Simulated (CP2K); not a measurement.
**AlH2O2 (SMILES [OH][Al][OH]): GFN2-xTB**

Aim: the vertical electron affinity of AlH2O2 at GFN2-xTB, from 2 runs. 

The calculation is run with CP2K 2026.2.

2 further runs of the same task are left out: 2 set aside as unsound or not needed.

### 1 The structure to begin with

The species is AlH2O2 (5 atoms), meant as a doublet with charge 0. SMILES: `[OH][Al][OH]`. The coordinates come from a PBE0-D4/def2-TZVP relaxation. This is one conformer, not always the lowest.

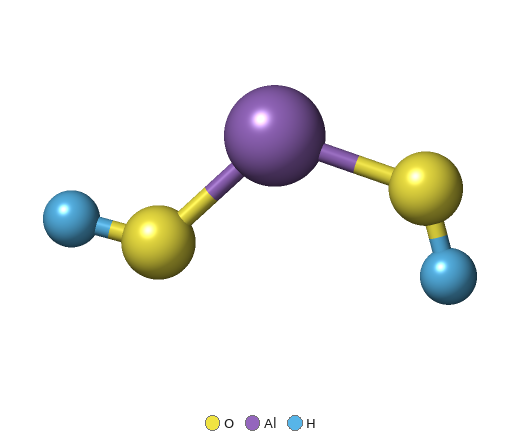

Viewed from a chosen angle; oxygen yellow, aluminium purple, hydrogen blue.

### 2 Energy and gradient at GFN2-xTB

Input file run.inp:

```
&GLOBAL
    PROJECT run
    RUN_TYPE ENERGY_FORCE
    PRINT_LEVEL MEDIUM
&END GLOBAL

&FORCE_EVAL
    METHOD Quickstep
    &DFT
        MULTIPLICITY 2
        UKS T
        &QS
            METHOD XTB
            EPS_DEFAULT 1.0E-10
            &XTB
                GFN_TYPE TBLITE
                &TBLITE
                    METHOD GFN2
                &END TBLITE
                CHECK_ATOMIC_CHARGES F
            &END XTB
        &END QS
        &POISSON
            PERIODIC NONE
            POISSON_SOLVER ANALYTIC
        &END POISSON
        &SCF
            SCF_GUESS ATOMIC
            EPS_SCF 1.0E-06
            MAX_SCF 150
            ADDED_MOS 8
            &DIAGONALIZATION
                ALGORITHM STANDARD
            &END DIAGONALIZATION
            &MIXING
                METHOD DIRECT_P_MIXING
                ALPHA 0.4
            &END MIXING
        &END SCF
        &PRINT
            &MOMENTS
                PERIODIC F
                REFERENCE COM
                MAX_MOMENT 1
            &END MOMENTS
            &MO ON
                ENERGIES T
                OCCUPATION_NUMBERS T
                NDIGITS 6
                &EACH
                    QS_SCF 0
                &END EACH
                ADD_LAST NUMERIC
            &END MO
            &HIRSHFELD OFF
            &END HIRSHFELD
        &END PRINT
    &END DFT
    &SUBSYS
        &CELL
            ABC 12 9.4 8.7
            PERIODIC NONE
        &END CELL
        &COORD
            O     -1.573500    -0.324600    -0.237500
            Al     0.018500    -0.825100     0.065000
            O      1.249400     0.348300     0.160000
            H     -1.809700     0.595800    -0.359200
            H      2.165100     0.131800     0.330400
        &END COORD
        &TOPOLOGY
            &CENTER_COORDINATES
            &END CENTER_COORDINATES
        &END TOPOLOGY
    &END SUBSYS
    &PRINT
        &FORCES ON
        &END FORCES
    &END PRINT
&END FORCE_EVAL
```

Launch:

```
$ OMP_NUM_THREADS=1 cp2k.psmp -i run.inp -o run.out
```

Log:

```text
CP2K| version string:                                       CP2K version 2026.2
 CP2K| Input file name                                                   run.inp

 GLOBAL| Basis set file name                                           BASIS_SET
 GLOBAL| Potential file name                                           POTENTIAL
 GLOBAL| Coordinate file name                                      __STD_INPUT__
 GLOBAL| Method name                                                        CP2K
 GLOBAL| Project name                                                        run
 GLOBAL| Run type                                                   ENERGY_FORCE
 GLOBAL| FFT library                                                       FFTW3
 GLOBAL| Diagonalization library                                       ScaLAPACK
 GLOBAL| Global print level                                               MEDIUM
 GLOBAL| Total number of message passing processes                             1
 GLOBAL| Number of threads for this process                                    1
 GLOBAL| CPU model name                                 Intel(R) Xeon(R) 6975P-C

 CELL| Volume [angstrom^3]:                                           981.360000
 CELL| Vector a [angstrom]:      12.000     0.000     0.000   |a| =    12.000000
 CELL| Vector b [angstrom]:       0.000     9.400     0.000   |b| =     9.400000
 CELL| Vector c [angstrom]:       0.000     0.000     8.700   |c| =     8.700000
 CELL| Angle (b,c), alpha [degree]:                                    90.000000
 CELL| Angle (a,c), beta  [degree]:                                    90.000000
 CELL| Angle (a,b), gamma [degree]:                                    90.000000
 CELL| Numerically orthorhombic:                                             YES
 CELL| Periodicity                                                          NONE

 GENERATE|  Preliminary Number of Bonds generated:                             0
 GENERATE|  Achieved consistency in connectivity generation.

                  #####   #####        #     #   #     #       #
                 #     # #     #      #    ##### #     #   # #####  ####
                 #     # #           #       #   ###   #       #   #    #
                 #     #  #####     #        #   #  #  #   #   #   ######
                 #   # #       #   #         #   #   # #   #   #   #
                 #    #  #     #  #          #   #  #  # # #   #    #   #
                  #### #  #####  #           #   ###   ##  #   #     ###

                                   GFN2-xTB
                                 Version 0.0

 xTB| Parameter file                                             xTB1_parameters
 xTB| Basis expansion STO-NG                                                   6
 xTB| Basis expansion STO-NG for Hydrogen                                      4
 xTB| Repulsive pair potential accuracy                               0.1000E-09
 xTB| Repulsive enhancement factor                                      0.000000
 xTB| Halogen interaction potential                                            T
 xTB| Halogen interaction potential cutoff radius                         20.000
 xTB| Nonbonded interactions                                                   F
 xTB| vdW potential type:                                              DFTD3(BJ)
 xTB| D3 Dispersion: Parameter                                         dftd3.dat
 xTB| Huckel constants ks kp kd                        1.850     2.250     2.000
 xTB| Huckel constants ksp k2sh                                  2.080     2.850
 xTB| Mataga-Nishimoto exponent                                            2.000
 xTB| Repulsion potential exponent                                         1.500
 xTB| Coordination number scaling kcn(s) kcn(p) kc     0.006    -0.003    -0.005
 xTB| Electronegativity scaling                                           -0.007
 xTB| Halogen potential scaling kxr kx2                          1.300     0.440
 xTB| SCC mixer:                                                       AUTO
 xTB| tblite accuracy:                                                 1.000E+00
 xTB| tblite SCC mixer damping:                                            0.400
 xTB| tblite SCC mixer iterations:                                           250
 xTB| tblite SCC mixer memory:                                               250
 xTB| tblite SCC mixer solver:                                         GVD
 xTB| tblite SCC mixer omega0:                                         1.000E-02
 xTB| tblite SCC mixer min weight:                                     1.000E+00
 xTB| tblite SCC mixer max weight:                                     1.000E+05
 xTB| tblite SCC mixer weight factor:                                  1.000E-02

 ATOMIC KIND INFORMATION

  1. Atomic kind: O                                     Number of atoms:       2

     Orbital Basis Set                                                 O _STO-4G

       Number of orbital shell sets:                                           2
       Number of orbital shells:                                               2
       Number of primitive Cartesian functions:                                8
       Number of Cartesian basis functions:                                    4
       Number of spherical basis functions:                                    4
       Norm type:                                                              3

     AE Potential information for                                         Oxygen
       Gaussian exponent of the core charge distribution:               3.753049
       Electronic configuration (s p d ...):                       2   4   0   0

[... 109 lines left out ...]
  Step     Update method      Time    Convergence         Total energy    Change
[... 18 lines left out ...]
  *** SCF run converged in    16 steps ***

  Core Hamiltonian energy:                                    -10.41501717068267
  Repulsive potential energy:                                   0.05753965778881
  Electrostatic energy:                                         0.07460329338565
  Self-consistent dispersion energy:                           -0.00149886318324
  Non-self consistent dispersion energy:                       -0.00000002675870
  Correction for halogen bonding:                               0.00000000000000
  Electronic entropic energy:                                  -0.00000035395665
  Fermi energy:                                                -0.32084244270610

  Total energy:                                               -10.29005248495643
  Total energy (extrapolated to T->0):                        -10.29005230797810

 MULLIKEN POPULATION ANALYSIS

 # Atom  Element  Kind  Atomic population (alpha,beta)   Net charge  Spin moment
      1   O          1           3.281290     3.219674    -0.500964     0.061617
      3   O          1           3.280310     3.223672    -0.503983     0.056638
      2   Al         2           1.743887     0.864609     0.391503     0.879278
      4   H          3           0.347184     0.343072     0.309744     0.004112
      5   H          3           0.347313     0.348989     0.303699    -0.001676
 # Total charge and spin         8.999985     8.000015    -0.000000

 TB_DIPOLE| Dipole type                                             non-periodic
 TB_DIPOLE| Ref. Point [Bohr]      10.86846575       8.44312394       8.26254089
 TB_DIPOLE| Moment [a.u.]           0.49667233      -0.21047861       0.09991239
 TB_DIPOLE| Moment [Debye]          1.26241503      -0.53498322       0.25395193
 TB_DIPOLE| Derivative [a.u.]       0.00000000       0.00000000       0.00000000

 MO| ALPHA EIGENVALUES AND OCCUPATION NUMBERS
 MO|
 MO|  Index      Eigenvalue [a.u.]        Eigenvalue [eV]             Occupation
 MO|      1              -0.669673             -18.222727               1.000000
 MO|      2              -0.661074             -17.988730               1.000000
 MO|      3              -0.559277             -15.218714               1.000000
[... 15 lines of this table left out ...]
 MO|     19               0.807213              21.965396               0.000000
 MO| Sum:                                                               8.999985
 MO| E(Fermi):           -0.320842 a.u.         -8.730567 eV

 MO| BETA EIGENVALUES AND OCCUPATION NUMBERS
 MO|
 MO|  Index      Eigenvalue [a.u.]        Eigenvalue [eV]             Occupation
 MO|      1              -0.665082             -18.097804               1.000000
 MO|      2              -0.656689             -17.869403               1.000000
 MO|      3              -0.553188             -15.053002               1.000000
[... 12 lines of this table left out ...]
 MO|     16               0.155518               4.231849               0.000000
 MO| Sum:                                                               8.000015
 MO| E(Fermi):           -0.320842 a.u.         -8.730567 eV

 ENERGY| Total FORCE_EVAL ( QS ) energy [hartree]            -10.290052484956426

 FORCES| Atomic forces [hartree/bohr]
 FORCES|   Atom     x               y               z               |f|
 FORCES|      1  1.24160504E-02  4.73768659E-03  1.55544309E-03   1.33799620E-02
 FORCES|      2 -8.67151788E-03  1.09738336E-02 -2.37998191E-03   1.41874790E-02
 FORCES|      3  3.80335588E-03 -1.84216313E-02  2.31261901E-03   1.89517868E-02
 FORCES|      4 -4.68068015E-03 -6.46139307E-03 -1.64543123E-04   7.98031588E-03
 FORCES|      5 -2.86720823E-03  9.17150419E-03 -1.32353706E-03   9.69995476E-03
 FORCES| Sum    -3.03576608E-18  5.37764278E-17  1.30104261E-18
 FORCES| Total atomic force                                       5.38777577E-17

 MEMORY| Estimated peak process memory [MiB]                                 189

 -------------------------------------------------------------------------------
 ----                             MULTIGRID INFO                            ----
 -------------------------------------------------------------------------------
 total grid count     :           506              cutoff [a.u.]            1.00

 -------------------------------------------------------------------------------
 -                                                                             -
 -                                T I M I N G                                  -
 -                                                                             -
 -------------------------------------------------------------------------------
 SUBROUTINE                       CALLS  ASD         SELF TIME        TOTAL TIME
                                MAXIMUM       AVERAGE  MAXIMUM  AVERAGE  MAXIMUM
 CP2K                                 1  1.0    0.003    0.003    0.046    0.046
 qs_forces                            1  2.0    0.000    0.000    0.039    0.039
 qs_energies                          1  3.0    0.000    0.000    0.037    0.037
 scf_env_do_scf                       1  4.0    0.000    0.000    0.034    0.034
 scf_env_do_scf_inner_loop           16  5.0    0.002    0.002    0.033    0.033
 qs_scf_new_mos                      16  6.0    0.000    0.000    0.027    0.027
 cp_dbcsr_plus_fm_fm_t               36  7.9    0.000    0.000    0.016    0.016
 calculate_dm_sparse                 34  7.0    0.000    0.000    0.015    0.015
 dbcsr_multiply_generic              36  8.9    0.001    0.001    0.012    0.012
 make_m2s                            72  9.9    0.000    0.000    0.007    0.007
 copy_dbcsr_to_fm                    64  7.4    0.000    0.000    0.006    0.006
 dbcsr_complete_redistribute        135  9.2    0.002    0.002    0.006    0.006
 eigensolver                         33  7.0    0.001    0.001    0.005    0.005
 qs_diis_b_step                      15  7.0    0.000    0.000    0.004    0.004
 copy_fm_to_dbcsr                    71  8.9    0.000    0.000    0.003    0.003
 -------------------------------------------------------------------------------

 -------------------------------------------------------------------------------
```

It took 0.95 s on 1 thread of Intel Xeon 6975P-C (Granite Rapids), shared host; peak memory 0.19 GiB.

[end of part 1 of 2]
